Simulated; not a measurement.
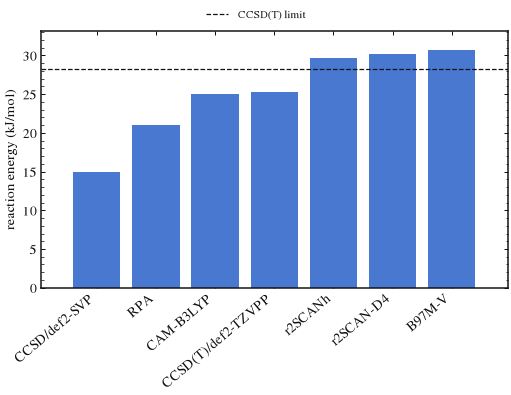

Electronic reaction energy of C₄H₁₀S (CSC(C)C) + B₂NH₅ (BNB) → CH₇B₂N (BN(B)C) + C₃H₈S (CC(C)S) (SMILES in brackets) at several levels (functionals in def2-TZVPP unless a basis is named), isolated molecules at PBE0-D4 triple-zeta geometries, minima by their frequencies, no zero-point or thermal terms. The line is frozen-core CCSD(T) at the basis limit (MP2 extrapolated from triple and quadruple zeta, plus CCSD(T) less MP2 in a smaller set). RPA holds a correlation term that converges slowly with the basis, so part of the distance to the limit is basis error. No dispersion term is added to CAM-B3LYP and r2SCANh. The distance of CCSD/def2-SVP and CCSD(T)/def2-TZVPP to the limit includes basis error.

Question: What do zero-point energy and temperature add?

Answer: Zero-point change −4.7 kJ/mol; at 298.15 K and 1 bar the CCSD(T) limit plus thermal terms gives an enthalpy of reaction of 23.4 and a free energy of 19.9 kJ/mol (harmonic PBE0-D4 modes, ideal gas).

Question: Which level comes closest to the line (CCSD(T) limit), and which misses most?

Answer: Closest r2SCANh (29.7 kJ/mol), against 28.2 kJ/mol; farthest CCSD/def2-SVP (14.9 kJ/mol).

Caveats: one conformer of each flexible molecule.
